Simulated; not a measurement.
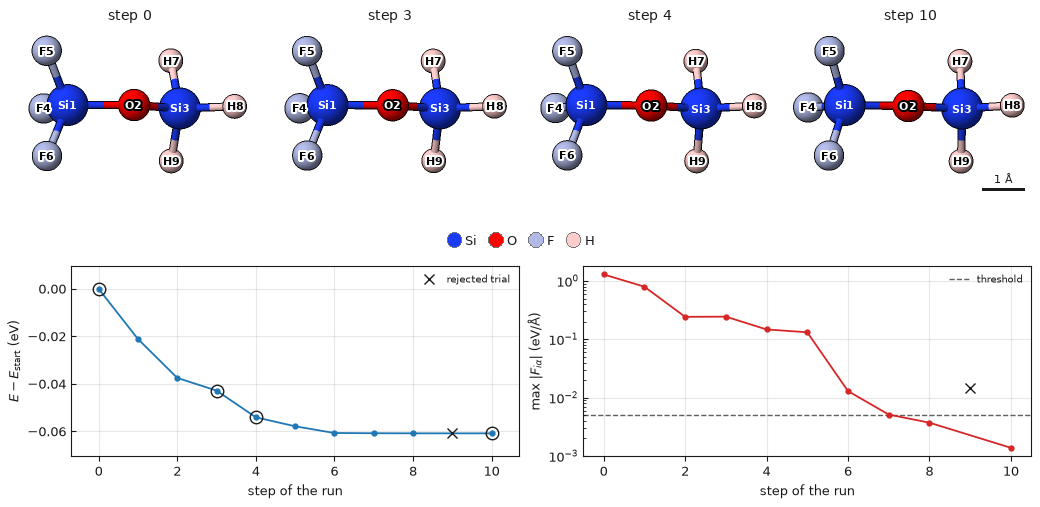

Frames of a relaxation of Si$_{2}$H$_{3}$OF$_{3}$, marked on the history of the run. Style: ball-and-stick. Shown at a tilt.

These are results of RKS PBE0-D4/def2-TZVP, not measurements. (force threshold 0.005 eV/Å; at most 200 steps)

**Describe the path.**

F4 moves most after the best rigid fit: 0.40 Å. By element the largest moves are F 0.40 Å, O 0.32 Å, H 0.25 Å, Si 0.07 Å. Among the contacts that change: O2–Si3 1.683 → 1.646 Å, Si1–O2 1.617 → 1.585 Å, Si1–F5 1.561 → 1.569 Å. Among the angles between lasting bonds that change: Si1–O2–Si3 133.9° → 155.2°, O2–Si1–F4 108.9° → 111.5°, O2–Si3–H8 105.4° → 107.5°. After 9 accepted moves (10 points after the start) the energy has fallen by 0.061 eV. Largest force component: 1.3 eV/Å at the start, 0.0014 eV/Å at the end. The line search rejected the trial step at point 9 of the run, counted from 0. The forces were under the threshold at step 8 (counted from 0), but the run went on from there. The run took about 16 s of wall time on a shared GPU. From step 0 to 3: F4 moves most (0.10 Å), energy −0.043 eV. From step 3 to 4: F4 moves most (0.11 Å), energy −0.011 eV. From step 4 to 10: F4 moves most (0.19 Å), energy −0.007 eV.

Hardware: one NVIDIA H100 GPU, with 4 threads of AMD EPYC 7R13. The host and GPU were shared, and the program was a development build.
